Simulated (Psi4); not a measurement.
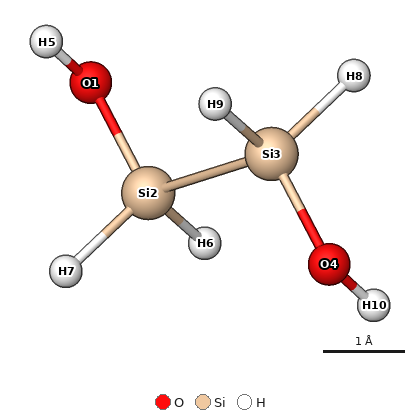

*The structure as given in the input (ball-and-stick view, seen at a tilt; atoms are numbered from 1 in the order of the input).*

Molecular dynamics, with input and output: Si₂H₆O₂ (part 1 of 2)

- system: Si₂H₆O₂, SMILES O[SiH2][SiH2]O
- method: MP2/STO-3G, RHF (Psi4 1.11)

The geometry comes from this level: PBE0-D4/def2-TZVP (4 decimals).

## Log
```
gradient() will perform analytic gradient computation.
    SCF Algorithm Type (re)set to DF.

   => Loading Basis Set <=

    Name: STO-3G
    Role: ORBITAL
    Keyword: BASIS

         ---------------------------------------------------------
                                   SCF
                              RHF Reference
                        1 Threads,   1525 MiB Core
         ---------------------------------------------------------

  ==> Geometry <==

    Molecular point group: c1
    Full point group: C1

    Geometry (in Angstrom), charge = 0, multiplicity = 1:

       Center              X                  Y                   Z               Mass
    ------------   -----------------  -----------------  -----------------  -----------------
         O           -0.996915723599     1.898749919490     1.009392708912    15.994914619570
         SI           0.139998489605     0.662711150765     0.902357299613    27.976926534650
         SI          -0.202245637505    -0.708769861753    -0.940889857630    27.976926534650
         O            1.064851097183    -1.847441373890    -0.981036262028    15.994914619570
         H           -0.515726920667     2.613489416239     0.421500130738     1.007825032230
         H            0.044914399590     0.117605581896     2.210211193866     1.007825032230
         H            1.434298099771     1.276480489273     0.886142701755     1.007825032230
         H           -1.451907753783    -1.300235012888    -0.792047925096     1.007825032230
         H            0.276685534129     0.136168136322    -1.931260811967     1.007825032230
         H            0.861515484224    -2.379236190041    -0.174930199350     1.007825032230

  Running in c1 symmetry.

  Rotational constants: A =      0.39506  B =      0.06745  C =      0.06071 [cm^-1]
  Rotational constants: A =  11843.57625  B =   2022.16080  C =   1819.96523 [MHz]
  Nuclear repulsion =  223.572075275928057

  Charge       = 0
  Multiplicity = 1
  Electrons    = 50
  Nalpha       = 25
  Nbeta        = 25

  ==> Algorithm <==

  SCF Algorithm Type is DF.
  DIIS enabled.
  MOM disabled.
  Fractional occupation disabled.
  Guess Type is SAD.
  Energy threshold   = 1.00e-10
  Density threshold  = 1.00e-10
  Integral threshold = 1.00e-12

  ==> Primary Basis <==

  Basis Set: STO-3G
    Blend: STO-3G
    Number of shells: 22
    Number of basis functions: 34
    Number of Cartesian functions: 34
    Spherical Harmonics?: true
    Max angular momentum: 1

   => Loading Basis Set <=

    Name: (STO-3G AUX)
    Role: JKFIT
    Keyword: DF_BASIS_SCF

  ==> Integral Setup <==

  DFHelper Memory: AOs need 0.006 GiB; user supplied 1.118 GiB.
  SCF_SUBTYPE=INCORE selected. In-core MEM_DF algorithm will be used.
  Using in-core AOs.

  ==> MemDFJK: Density-Fitted J/K Matrices <==

    J tasked:                   Yes
    K tasked:                   Yes
    wK tasked:                   No
    Memory [MiB]:              1144
    Algorithm:                 Core
    Schwarz Cutoff:           1E-12
    Mask sparsity (%):       5.1903
    Fitting Condition:        1E-10

   => Auxiliary Basis Set <=

  Basis Set: (STO-3G AUX)
    Blend: DEF2-UNIVERSAL-JKFIT
    Number of shells: 162
    Number of basis functions: 518
    Number of Cartesian functions: 616
    Spherical Harmonics?: true
    Max angular momentum: 4

  Minimum eigenvalue in the overlap matrix is 2.7424628738E-01.
  Reciprocal condition number of the overlap matrix is 1.3362574665E-01.
    Using symmetric orthogonalization.

  ==> Pre-Iterations <==

  SCF Guess: Superposition of Atomic Densities via on-the-fly atomic UHF (no occupation information).

   -------------------------
    Irrep   Nso     Nmo
   -------------------------
     A         34      34
   -------------------------
    Total      34      34
   -------------------------

  ==> Iterations <==

                           Total Energy        Delta E     RMS |[F,P]|

   @DF-RHF iter SAD:  -719.09611350553450   -7.19096e+02   0.00000e+00
   @DF-RHF iter   1:  -722.24325859366979   -3.14715e+00   1.19531e-02 ADIIS/DIIS
   @DF-RHF iter   2:  -722.37309568875401   -1.29837e-01   3.54433e-03 ADIIS/DIIS
   @DF-RHF iter   3:  -722.38294384589653   -9.84816e-03   5.73062e-04 ADIIS/DIIS
   @DF-RHF iter   4:  -722.38339502308781   -4.51177e-04   5.44424e-05 DIIS
   @DF-RHF iter   5:  -722.38340044564711   -5.42256e-06   1.32884e-05 DIIS
   @DF-RHF iter   6:  -722.38340083000878   -3.84362e-07   3.07844e-06 DIIS
   @DF-RHF iter   7:  -722.38340084804145   -1.80327e-08   4.89576e-07 DIIS
   @DF-RHF iter   8:  -722.38340084847141   -4.29964e-10   1.24466e-07 DIIS
   @DF-RHF iter   9:  -722.38340084849665   -2.52385e-11   2.72729e-08 DIIS
   @DF-RHF iter  10:  -722.38340084849779   -1.13687e-12   5.10869e-09 DIIS
   @DF-RHF iter  11:  -722.38340084849847   -6.82121e-13   1.22590e-09 DIIS
   @DF-RHF iter  12:  -722.38340084849801    4.54747e-13   3.01687e-10 DIIS
   @DF-RHF iter  13:  -722.38340084849847   -4.54747e-13   6.10036e-11 DIIS
  Energy and wave function converged.

  ==> Post-Iterations <==

    Orbital Energies [Eh]
    ---------------------

    Doubly Occupied:

       1A    -67.998868     2A    -67.965830     3A    -20.198977
       4A    -20.183485     5A     -5.987137     6A     -5.955459
       7A     -4.012818     8A     -4.012240     9A     -4.011599
      10A     -3.980850    11A     -3.980141    12A     -3.979531
      13A     -1.237825    14A     -1.214354    15A     -0.719805
      16A     -0.639928    17A     -0.555617    18A     -0.524607
      19A     -0.473879    20A     -0.424587    21A     -0.419251
      22A     -0.397320    23A     -0.376474    24A     -0.367952
      25A     -0.277973

    Virtual:

      26A      0.406755    27A      0.410308    28A      0.478085
      29A      0.529670    30A      0.547982    31A      0.638129
      32A      0.660456    33A      0.676230    34A      0.760854

    Final Occupation by Irrep:
              A
    DOCC [    25 ]
    NA   [    25 ]
    NB   [    25 ]

  @DF-RHF Final Energy:  -722.38340084849847

   => Energetics <=

    Nuclear Repulsion Energy =            223.5720752759280572
    One-Electron Energy =               -1452.1179390930078625
    Two-Electron Energy =                 506.1624629685814512
    Total Energy =                       -722.3834008484984679

Computation Completed

Properties will be evaluated at   0.000000,   0.000000,   0.000000 [a0]

Properties computed using the SCF density matrix

 Multipole Moments:

 ------------------------------------------------------------------------------------
     Multipole            Electronic (a.u.)      Nuclear  (a.u.)        Total (a.u.)
 ------------------------------------------------------------------------------------

 L = 1.  Multiply by 2.5417464519 to convert [e a0] to [Debye]
 Dipole X            :         -0.8292310            0.6081172           -0.2211138
 Dipole Y            :         -0.7137142            0.4344836           -0.2792306
 Dipole Z            :         -0.9097976            0.5801664           -0.3296312
 Magnitude           :                                                    0.4853018

 ------------------------------------------------------------------------------------

	total time  =          1 seconds =       0.02 minutes

  //>>>>>>>>>>>>>>>>>>>>>>>>>>>>>>>>>>>//
  //               DFMP2               //
  //<<<<<<<<<<<<<<<<<<<<<<<<<<<<<<<<<<<//

   => Loading Basis Set <=

    Name: (STO-3G AUX)
    Role: RIFIT
    Keyword: DF_BASIS_MP2

	 --------------------------------------------------------
	                          DF-MP2
	      2nd-Order Density-Fitted Moller-Plesset Theory
	              RMP2 Wavefunction,   1 Threads

	 --------------------------------------------------------

   => Auxiliary Basis Set <=

  Basis Set: (STO-3G AUX)
    Blend: DEF2-SVP-RI
    Number of shells: 108
    Number of basis functions: 304
    Number of Cartesian functions: 346
    Spherical Harmonics?: true
    Max angular momentum: 3

	 --------------------------------------------------------
	                 NBF =    34, NAUX =   304
	 --------------------------------------------------------
	   CLASS    FOCC     OCC    AOCC    AVIR     VIR    FVIR
	   PAIRS      12      25      13       9       9       0
	 --------------------------------------------------------

  DFHelper Memory: AOs need 0.006 GiB; user supplied 1.118 GiB.
  SCF_SUBTYPE=INCORE selected. In-core MEM_DF algorithm will be used.
  Using in-core AOs.

         ------------------------------------------------------------
                                     CPHF
         ------------------------------------------------------------

  ==> Geometry <==

    Molecular point group: c1
    Full point group: C1

    Geometry (in Angstrom), charge = 0, multiplicity = 1:

       Center              X                  Y                   Z               Mass
    ------------   -----------------  -----------------  -----------------  -----------------
         O           -0.996915723599     1.898749919490     1.009392708912    15.994914619570
         SI           0.139998489605     0.662711150765     0.902357299613    27.976926534650
         SI          -0.202245637505    -0.708769861753    -0.940889857630    27.976926534650
         O            1.064851097183    -1.847441373890    -0.981036262028    15.994914619570
         H           -0.515726920667     2.613489416239     0.421500130738     1.007825032230
         H            0.044914399590     0.117605581896     2.210211193866     1.007825032230
         H            1.434298099771     1.276480489273     0.886142701755     1.007825032230
         H           -1.451907753783    -1.300235012888    -0.792047925096     1.007825032230
         H            0.276685534129     0.136168136322    -1.931260811967     1.007825032230
         H            0.861515484224    -2.379236190041    -0.174930199350     1.007825032230

  Nuclear repulsion =  223.572075275928057
  Reference energy  = -722.383400848498468

  ==> Basis Set <==

  Basis Set: STO-3G
    Blend: STO-3G
    Number of shells: 22
    Number of basis functions: 34
    Number of Cartesian functions: 34
    Spherical Harmonics?: true
    Max angular momentum: 1

   Number of roots    =         1
   Preconditioning    =    JACOBI
   Convergence cutoff =     1E-06
   Maximum iterations =       100

  ==> MemDFJK: Density-Fitted J/K Matrices <==

    J tasked:                   Yes
    K tasked:                   Yes
    wK tasked:                   No
    Memory [MiB]:              1144
    Algorithm:                 Core
    Schwarz Cutoff:           1E-12
    Mask sparsity (%):       5.1903
    Fitting Condition:        1E-10

   => Auxiliary Basis Set <=

  Basis Set: (STO-3G AUX)
    Blend: DEF2-UNIVERSAL-JKFIT
    Number of shells: 162
    Number of basis functions: 518
    Number of Cartesian functions: 616
    Spherical Harmonics?: true
    Max angular momentum: 4

  ==> CPHF Iterations <==

  => Iterations <=

             Iter  Converged  Remaining    Residual
  CGR           1          0          1   8.286E-02
  CGR           2          0          1   1.425E-02
  CGR           3          0          1   2.259E-03
  CGR           4          0          1   4.123E-04
  CGR           5          0          1   1.029E-04
  CGR           6          0          1   3.805E-05
  CGR           7          0          1   5.937E-06
  CGR           8          0          1   1.144E-06
  CGR           9          1          0   2.200E-07

    CGRSolver converged.

  ==> DFCorrGrad: Density-Fitted Correlated Gradients <==

    Integrals threads:           1
    Memory [GiB]:            1.118
    Schwarz Cutoff:          0E+00
    Fitting Condition:       1E-10

   => Auxiliary Basis Set <=

  Basis Set: (STO-3G AUX)
    Blend: DEF2-UNIVERSAL-JKFIT
    Number of shells: 162
    Number of basis functions: 518
    Number of Cartesian functions: 616
    Spherical Harmonics?: true
    Max angular momentum: 4

	-----------------------------------------------------------
	 ==================> DF-MP2 Energies <====================
	-----------------------------------------------------------
	 Reference Energy          =    -722.3834008484984679 [Eh]
	 Singles Energy            =      -0.0000000000000000 [Eh]
	 Same-Spin Energy          =      -0.0157809522703331 [Eh]
	 Opposite-Spin Energy      =      -0.1330892801035644 [Eh]
	 Correlation Energy        =      -0.1488702323738975 [Eh]
	 Total Energy              =    -722.5322710808724196 [Eh]
	-----------------------------------------------------------
	 ================> DF-SCS-MP2 Energies <==================
	-----------------------------------------------------------
	 SCS Same-Spin Scale       =       0.3333333333333333 [-]
	 SCS Opposite-Spin Scale   =       1.2000000000000000 [-]
	 SCS Same-Spin Energy      =      -0.0052603174234444 [Eh]
	 SCS Opposite-Spin Energy  =      -0.1597071361242773 [Eh]
	 SCS Correlation Energy    =      -0.1649674535477216 [Eh]
	 SCS Total Energy          =    -722.5483683020462422 [Eh]
	-----------------------------------------------------------

  -Total Gradient:
     Atom            X                  Y                   Z
    ------   -----------------  -----------------  -----------------
       1        0.002059379625    -0.045770075919     0.021925278370
       2       -0.008526376871     0.019963126357     0.002221367539
       3       -0.050798431609    -0.019722921184    -0.057549464780
       4       -0.002407705792    -0.002432857644     0.019558356456
       5        0.022144158668     0.011485099049    -0.014461467598
       6        0.000226275983     0.017926861542    -0.007006006083
       7       -0.008179301352     0.000949172444     0.005505375966
       8        0.030620065274     0.009171442971     0.015550231358
       9        0.015253257675    -0.015995128965     0.037920765823
      10       -0.000391321601     0.024425281350    -0.023664437049

	total time  =          0 seconds =       0.00 minutes
```

## Standard output
```
step   0  Epot  -19661.260365  Ekin  1.177864  Etot  -19660.082500 eV  T   911.2 K
step   1  Epot  -19661.201633  Ekin  1.121888  Etot  -19660.079746 eV  T   867.9 K
step   2  Epot  -19661.186061  Ekin  1.107310  Etot  -19660.078751 eV  T   856.7 K
step   3  Epot  -19661.227202  Ekin  1.146375  Etot  -19660.080828 eV  T   886.9 K
step   4  Epot  -19661.294143  Ekin  1.209993  Etot  -19660.084150 eV  T   936.1 K
step   5  Epot  -19661.337269  Ekin  1.251325  Etot  -19660.085944 eV  T   968.1 K
step   6  Epot  -19661.327967  Ekin  1.242529  Etot  -19660.085438 eV  T   961.3 K
step   7  Epot  -19661.271727  Ekin  1.188083  Etot  -19660.083644 eV  T   919.1 K
step   8  Epot  -19661.194712  Ekin  1.112899  Etot  -19660.081813 eV  T   861.0 K
step   9  Epot  -19661.125004  Ekin  1.044343  Etot  -19660.080660 eV  T   807.9 K
step  10  Epot  -19661.080946  Ekin  1.000573  Etot  -19660.080373 eV  T   774.1 K
step  11  Epot  -19661.067545  Ekin  0.986717  Etot  -19660.080828 eV  T   763.4 K
step  12  Epot  -19661.078038  Ekin  0.996292  Etot  -19660.081745 eV  T   770.8 K
step  13  Epot  -19661.098188  Ekin  1.015395  Etot  -19660.082792 eV  T   785.5 K
step  14  Epot  -19661.111591  Ekin  1.027918  Etot  -19660.083673 eV  T   795.2 K
step  15  Epot  -19661.104543  Ekin  1.020381  Etot  -19660.084163 eV  T   789.4 K
```

## Trajectory as extended XYZ (Å, eV, eV/Å), 16 frames, from step=0 to step=15
```
10
Properties=species:S:1:pos:R:3:forces:R:3 step=0 energy=-19661.26053
O    -1.0233    1.8877    1.0290   -1.7167  -0.8645   3.1297
Si    0.1143    0.6860    0.9597    1.6209  -1.3729  -0.7641
Si   -0.1486   -0.6736   -0.9477   -1.6212   1.3792   0.7628
O     0.9872   -1.8770   -1.0149    1.7221   0.8536  -3.1272
H    -1.0133    2.5455    0.3328    0.7531   1.4789  -2.3952
H    -0.0791   -0.1129    2.1991    0.1071   0.7301  -0.9309
H     1.4983    1.2467    0.9863   -1.0327  -0.4488   0.0423
H    -1.5335   -1.2320   -0.9755    1.0335   0.4466  -0.0417
H     0.0475    0.1243   -2.1873   -0.1094  -0.7292   0.9311
H     0.9757   -2.5341   -0.3180   -0.7570  -1.4731   2.3934
```

The Psi4 run behind this (10 atoms in its input) took 15 s of wall time on one thread of Intel Xeon 6975P-C (Granite Rapids). The host was shared with other jobs.
